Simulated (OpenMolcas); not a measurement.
# C2H3F2: single-point calculation (part 1 of 3)

System: C2H3F2, multiplicity 2.
Method: ROMP2/STO-3G, ROHF (OpenMolcas 26.06).

The geometry comes from this level: PBE0-D4/def2-TZVP.

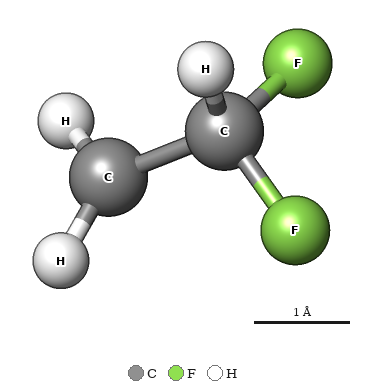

**Figure 1.** The input geometry (ball-and-stick view, seen at a tilt). Bond lengths as drawn: C–C 1.47 Å, C–F 1.36 Å and C–H 1.08 to 1.10 Å.

## Key numbers

| quantity | value |
| --- | --- |
| outcome | converged |
| total energy | −272.677911 hartree |
| SCF energy | −272.561081 hartree |
| correlation energy | −0.116830 hartree |
| basis functions | 23 |
| hardware | 1 thread of Arm Neoverse V1, 24 GiB of memory available, shared host |
| wall time | 2.5 s |
| peak memory | 0.37 GiB |

## Input
```
* C2H3F2 ROMP2
>>> EXPORT MOLCAS_PRINT=2
&GATEWAY
BasLib
$CurrDir
Coord
7
angstrom
C       -0.468000       0.743100      -0.025100
C        0.348800      -0.483100      -0.009500
F        0.499900      -0.944400       1.262800
F       -0.245800      -1.466400      -0.738900
H       -1.057400       0.978000      -0.899700
H       -0.376000       1.451700       0.785400
H        1.359700      -0.346900      -0.420900
Basis
STO-3G
Group
NoSym
&SEWARD
&SCF
UHF
Spin
2
Thresholds
1e-10 1e-07 1e-07 1e-05
PrOrbitals
1 2
&RASSCF
FileOrb
$Project.UnaOrb
Spin
2
Nactel
1 0 0
Inactive
16
Ras2
1
OutOrbitals
Canonical
OrbListing
Nothing
&CASPT2
IPEA
0.0
Frozen
4
```

Launched with:
```bash
export MOLCAS_MEM=1860
pymolcas run.inp > run.log
```

## The program's output
```
--- Start Module: gateway ---

                                              &GATEWAY

                       available to each process: 1.9 GB of memory, 1 thread

 Basis Set     1 Label: C.STO-3G
 Basis set is read from library:.
 basistype.tbl is not found

 Basis Set     2 Label: F.STO-3G
 Basis set is read from library:.
 basistype.tbl is not found

 Basis Set     3 Label: H.STO-3G
 Basis set is read from library:.
 basistype.tbl is not found

++    Symmetry information:
      ---------------------

                    Character Table for C1

                             E
                    a        1  x, y, xy, Rz, z, xz, Ry, yz, Rx, I
--

++    Basis set information:
      ----------------------

      Basis set label: C.STO-3G.........

      Electronic valence basis set:
      ------------------
      Associated Effective Charge   6.000000 au
      Associated Actual Charge      6.000000 au
      Nuclear Model: Point charge

      Shell  nPrim  nBasis  Cartesian Spherical Contaminant
         s       6       2        X
         p       3       1        X

      Basis set label: F.STO-3G.........

      Electronic valence basis set:
      ------------------
      Associated Effective Charge   9.000000 au
      Associated Actual Charge      9.000000 au
      Nuclear Model: Point charge

      Shell  nPrim  nBasis  Cartesian Spherical Contaminant
         s       6       2        X
         p       3       1        X

      Basis set label: H.STO-3G.........

      Electronic valence basis set:
      ------------------
      Associated Effective Charge   1.000000 au
      Associated Actual Charge      1.000000 au
      Nuclear Model: Point charge

      Shell  nPrim  nBasis  Cartesian Spherical Contaminant
         s       3       1        X
--

++    Molecular structure info:
      -------------------------

                    ************************************************
                    **** Cartesian Coordinates / bohr, angstrom ****
                    ************************************************

     Center  Label                x              y              z                     x              y              z
        1      C1              -0.884392       1.404255      -0.047432             -0.468000       0.743100      -0.025100
        2      C2               0.659136      -0.912927      -0.017952              0.348800      -0.483100      -0.009500
        3      F3               0.944674      -1.784657       2.386346              0.499900      -0.944400       1.262800
        4      F4              -0.464495      -2.771094      -1.396319             -0.245800      -1.466400      -0.738900
        5      H5              -1.998196       1.848152      -1.700187             -1.057400       0.978000      -0.899700
        6      H6              -0.710537       2.743315       1.484191             -0.376000       1.451700       0.785400
        7      H7               2.569461      -0.655546      -0.795386              1.359700      -0.346900      -0.420900

                    ***************************************
                    *    InterNuclear Distances / bohr    *
                    ***************************************

               1 C1            2 C2            3 F3            4 F4            5 H5            6 H6
    1 C1       0.000000
    2 C2       2.784364        0.000000
    3 F3       4.408846        2.573344        0.000000
    4 F4       4.407874        2.572008        4.155402        0.000000
    5 H5       2.041862        4.185079        6.209472        4.876681        0.000000
    6 H6       2.041856        4.183365        4.904706        6.226282        3.549598        0.000000
    7 H7       4.090393        2.078458        3.746764        3.747206        5.286838        5.244722

               7 H7
    7 H7       0.000000

                    *******************************************
                    *    InterNuclear Distances / angstrom    *
                    *******************************************

               1 C1            2 C2            3 F3            4 F4            5 H5            6 H6
    1 C1       0.000000
    2 C2       1.473422        0.000000
    3 F3       2.333061        1.361755        0.000000
    4 F4       2.332547        1.361048        2.198944        0.000000
    5 H5       1.080507        2.214648        3.285911        2.580628        0.000000
    6 H6       1.080504        2.213742        2.595459        3.294807        1.878366        0.000000
    7 H7       2.164543        1.099872        1.982702        1.982936        2.797674        2.775388

               7 H7
    7 H7       0.000000

                    **************************************
                    *    Valence Bond Angles / degree    *
                    **************************************
                          Atom centers                 Phi
                      2 C2       1 C1       5 H5       119.46
                      2 C2       1 C1       6 H6       119.38
                      5 H5       1 C1       6 H6       120.73
                      1 C1       2 C2       3 F3       110.69
                      1 C1       2 C2       4 F4       110.69
                      1 C1       2 C2       7 H7       113.73
                      3 F3       2 C2       4 F4       107.72
                      3 F3       2 C2       7 H7       106.82
                      4 F4       2 C2       7 H7       106.89

           ***************************************************************
           *              Valence Dihedral Angles / degree               *
           ***************************************************************
                    Atom centers                       Phi1     Phi2     Theta
           5 H5       1 C1       2 C2       7 H7        119.46   113.73    88.11
           6 H6       1 C1       2 C2       7 H7        119.38   113.73   -84.51
           3 F3       2 C2       1 C1       5 H5        110.69   119.46  -151.62
           3 F3       2 C2       1 C1       6 H6        110.69   119.38    35.76
           4 F4       2 C2       1 C1       5 H5        110.69   119.46   -32.25
           4 F4       2 C2       1 C1       6 H6        110.69   119.38   155.14
--

            Nuclear Potential Energy            124.03988206 au

--- Stop Module: gateway /rc=_RC_ALL_IS_WELL_ ---

--- Start Module: seward ---

                                              &SEWARD

                       available to each process: 1.9 GB of memory, 1 thread

               SEWARD will generate:
                  Multipole Moment integrals up to order  2
                  Kinetic Energy integrals
                  Nuclear Attraction integrals (point charge)
                  One-Electron Hamiltonian integrals
                  Velocity integrals
                  Orbital angular momentum around (  0.0966  -1.1795   0.2615 )
                  Velocity quadrupole around (  0.0966  -1.1795   0.2615 )
                  Two-Electron Repulsion integrals

                   Integrals are discarded if absolute value <: 1.00E-14
                   Integral cutoff threshold is set to       <: 1.00E-16

            Nuclear Potential Energy            124.03988206 au

      Basis set specifications :
      Symmetry species         a
      Basis functions           23

--- Stop Module: seward /rc=_RC_ALL_IS_WELL_ ---

--- Start Module: scf ---

                                                &SCF

                       available to each process: 1.9 GB of memory, 1 thread

++    Input section:
      --------------

      Header of the integral files:

      Cartesian coordinates in angstrom:
      -----------------------------------------------------
      No.  Label        X            Y            Z
      -----------------------------------------------------
       1   C1        -0.46800000   0.74310000  -0.02510000
       2   C2         0.34880000  -0.48310000  -0.00950000
       3   F3         0.49990000  -0.94440000   1.26280000
       4   F4        -0.24580000  -1.46640000  -0.73890000
       5   H5        -1.05740000   0.97800000  -0.89970000
       6   H6        -0.37600000   1.45170000   0.78540000
       7   H7         1.35970000  -0.34690000  -0.42090000
      -----------------------------------------------------
      Nuclear repulsion energy =  124.03988206
--

++    Orbital specifications:
      -----------------------

      Symmetry species               1
                                     a
      Frozen orbitals                0
      Occupied orbitals alpha       17
      Occupied orbitals beta        16
      Secondary orbitals alpha       6
      Secondary orbitals beta        7
      Deleted orbitals               0
      Total number of orbitals      23
      Number of basis functions     23
--

      Molecular charge                           0.000

++    Optimization specifications:
      ----------------------------

      SCF Algorithm: Conventional USCF
      D(i)-D(i-1) density differences are used
      Number of density matrices in core                 5
      Maximum number of NDDO SCF iterations            400
      Maximum number of HF SCF iterations              400
      Threshold for SCF energy change             1.00E-10
      Threshold for density matrix                1.00E-07
      Threshold for Fock matrix                   1.00E-07
      Threshold for linear dependence             1.00E-09
      Threshold at which DIIS is turned on        1.50E-01
      Maximum depth in the DIIS procedure                5
      Maximum depth in the BFGS Hessian update          30
      Threshold at which QNR/C2DIIS is turned on  7.50E-02
      Threshold for Norm(delta) (QNR/C2DIIS)      1.00E-05
      All orbitals punched on: UHFORB
--

      Input vectors read from INPORB
      Orbital file label: *Guess orbitals

++ Convergence information
                               UHF SCF        iterations: Energy and convergence statistics

Iter     Tot. SCF        One-elec.       Two-elec.     Energy      Max Dij or  Max Fij      DNorm      TNorm      AccCon     Time
         Energy          Energy          Energy        Change      Delta Norm                                                in Sec.
   1  -272.252508601  -627.482677648   231.190286984   0.00E+00    4.18E-01*   1.40E-01*    8.10E+00   6.87E+01   None         0.
   2  -272.548691059  -627.126442931   230.537869808  -2.96E-01*   6.34E-02*   3.67E-02*    1.97E+00   6.87E+01   EDIIS        0.
   3  -272.563420600  -626.781511369   230.178208706  -1.47E-02*   2.43E-02*   1.15E-02*    3.82E-01   6.87E+01   c2DIIS       0.
   4  -272.565042117  -626.776518003   230.171593823  -1.62E-03*   2.71E-02*   5.07E-03*    1.29E-01   6.87E+01   QNRc2DIIS    0.
   5  -272.565352916  -626.754134480   230.148899501  -3.11E-04*   3.07E-02*   2.28E-03*    4.93E-02   6.87E+01   QNRc2DIIS    0.
   6  -272.565483491  -626.741609434   230.136243880  -1.31E-04*   5.98E-03*   8.35E-04*    5.33E-02   6.87E+01   QNRc2DIIS    0.
   7  -272.565492472  -626.743008243   230.137633708  -8.98E-06*   3.14E-03*   3.12E-04*    1.04E-02   6.87E+01   QNRc2DIIS    0.
   8  -272.565494037  -626.744766693   230.139390593  -1.57E-06*   1.34E-03*   9.23E-05*    5.80E-03   6.87E+01   QNRc2DIIS    0.
   9  -272.565494261  -626.744806703   230.139430379  -2.23E-07*   2.99E-04*   3.18E-05*    2.37E-03   6.87E+01   QNRc2DIIS    0.
  10  -272.565494275  -626.744766501   230.139390163  -1.43E-08*   1.39E-04*   1.14E-05*    5.30E-04   6.87E+01   QNRc2DIIS    0.
  11  -272.565494278  -626.744735777   230.139359436  -2.87E-09*   4.39E-05*   3.59E-06*    2.48E-04   6.87E+01   QNRc2DIIS    0.
  12  -272.565494278  -626.744734347   230.139358006  -2.36E-10*   3.62E-06    4.06E-07*    7.94E-05   6.87E+01   QNRc2DIIS    0.
  13  -272.565494278  -626.744736341   230.139360000  -2.90E-12    1.12E-06    1.23E-07*    6.43E-06   6.87E+01   QNRc2DIIS    0.
  14  -272.565494278  -626.744736494   230.139360152  -1.71E-13    3.61E-07    4.46E-08     2.11E-06   6.87E+01   QNRc2DIIS    0.

       Convergence after  14 Iterations
--

 *****************************************************************************************************************************
 *                                             SCF/KS-DFT Program, Final results                                             *
 *                                                       Final Results                                                       *
 *****************************************************************************************************************************

::    Total SCF energy                               -272.5654942780
      One-electron energy                            -626.7447364939
      Two-electron energy                             230.1393601525
      Nuclear repulsion energy                        124.0398820634
      Kinetic energy (interpolated)                   269.9535378764
      Virial theorem                                    1.0096755776
      Total spin, S(S+1)                                0.7651882708
      Total spin, S                                     0.5075655169
      Max non-diagonal density matrix element           0.0000001745
      Max non-diagonal Fock matrix element              0.0000000373

      All orbitals with orbital energies smaller than  E(LUMO)+0.5 are printed

++    Molecular orbitals:
      -------------------

      Title: UHF orbitals (alpha)

      Molecular orbitals for symmetry species 1: a
```
